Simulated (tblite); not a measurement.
```xyz
27
charge 0, multiplicity 1
N    -2.3982   -0.0937   -2.5450
C    -1.6060    0.0951   -1.7419
C    -0.6138    0.3414   -0.7218
C    -0.9548    1.6705   -0.0257
C    -1.7762    1.2355    1.1881
C    -1.0729   -0.0323    1.6762
C    -0.6932   -0.7575    0.3837
C     0.6715   -1.4488    0.2380
F     0.6824   -2.7039    0.7997
C     1.8346   -0.5808    0.7227
C     1.9084    0.5068   -0.3651
C     0.7895    0.1173   -1.3402
C     0.8711   -1.4110   -1.2833
H    -1.5095    2.3406   -0.6830
H    -0.0511    2.1847    0.2977
H    -1.8237    2.0078    1.9543
H    -2.7940    0.9957    0.8757
H    -0.1925    0.2374    2.2580
H    -1.7159   -0.6442    2.3061
H    -1.4630   -1.4969    0.1422
H     2.7375   -1.1910    0.7513
H     1.6797   -0.1787    1.7208
H     1.7955    1.5100    0.0399
H     2.8649    0.4750   -0.8866
H     0.8938    0.5695   -2.3262
H     1.8373   -1.8057   -1.5910
H     0.0786   -1.9164   -1.8327
```

Work out the structure from the coordinates.

Formula C11H14FN. SMILES: `N#C[C@@]12CCC[C@@H]1[C@]1(F)CC[C@H]2C1`. Independent rings (smallest set): 3 of 5 members. Among its groups: nitrile, C–F bond. The point group is C1. Coordination, clear cases only: 1 C linear; 9 C tetrahedral.

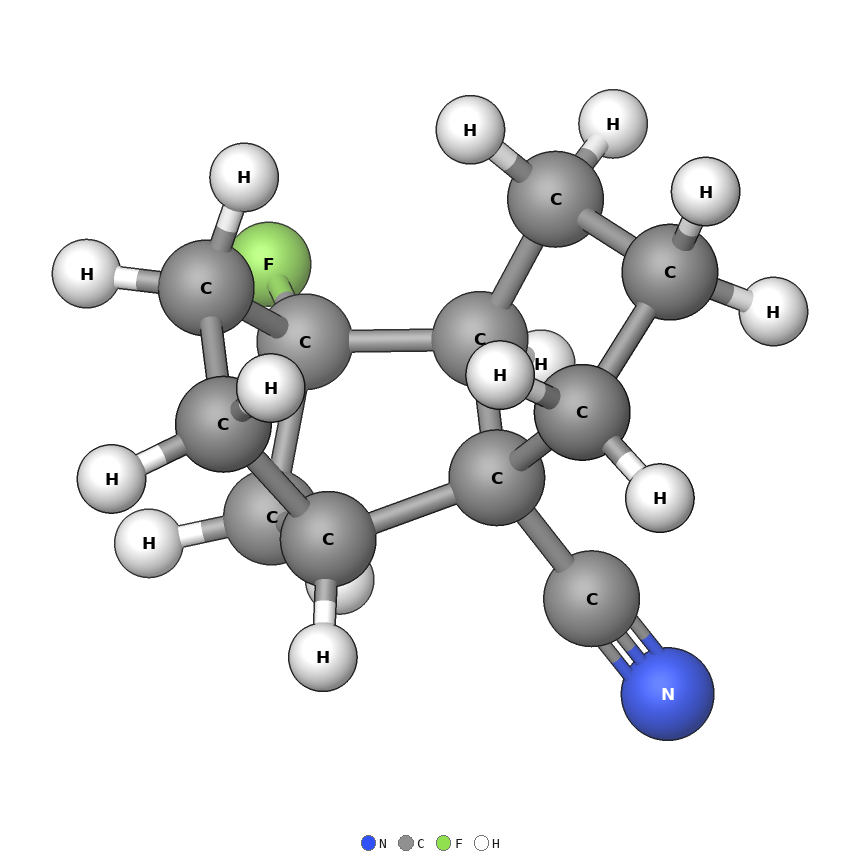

Simulated data, not a measurement (program: tblite).

Run time: the GFN2-xTB harmonic vibrations run behind this (27 atoms in its input) took 1.7 s of wall time on 2 threads of Intel Xeon Platinum 8488C, with a peak memory of 0.18 GiB. The host was shared with other jobs, which can slow a run.
